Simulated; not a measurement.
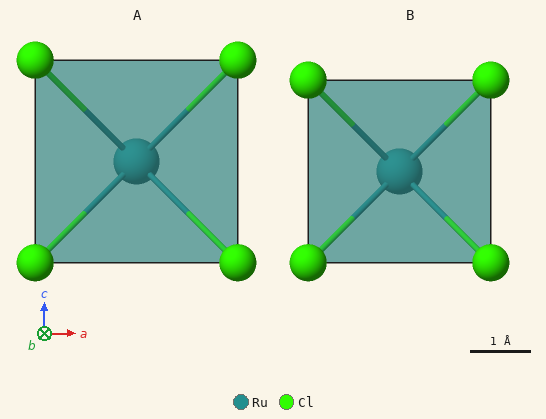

Two geometries of solid RuCl (a generated structure, set up in Pm-3m) (coarse preliminary run), drawn at one scale. One is the start of a relaxation, the other its converged end. The picture is a polyhedral view of the cell of the calculation, seen along the b axis.

All numbers below come from an electronic-structure code, DFT PBE, scalar-relativistic, plane waves, PAW. Settings: plane-wave cutoff 420 eV; k-point mesh 6 × 6 × 6; occupations gaussian; smearing width 0.1 eV; collinear spin; cell and atoms relaxed; force threshold 0.04 eV/Å; at most 70 steps.

Q: Which one is relaxed?

A: Structure B is the relaxed one. After 4 accepted moves (6 points after the start) the energy has fallen by 0.363 eV per cell of the calculation. All forces vanish by symmetry, so only the cell relaxes. The pressure goes from −7.80 to −0.01 GPa. The line search rejected the trial step at point 3 of the run. The SCF was repeated once at an unchanged geometry on a basis and grid sized afresh for the cell, which shifted the energy by 2.0 meV per cell of the calculation at most. No atom moves by more than 0.005 Å relative to the cell. The drawn cell changes as follows: a = b = c 3.418 → 3.081 Å (−9.9 %); the volume changes by −26.8 %. Some distances before and after: Cl–Ru 2.960 → 2.668 Å. The space group stays Pm-3m (No. 221). The program noted that the starting moments weren't kept. The run may lie on a higher electronic state than the lowest, so the end point isn't shown to be the ground-state structure. The run took 26 s on 1 thread of Intel(R) Xeon(R) Platinum 8259CL CPU @ 2.50GHz (Skylake/Cascade Lake) (shared host), peak memory 0.36 GiB.
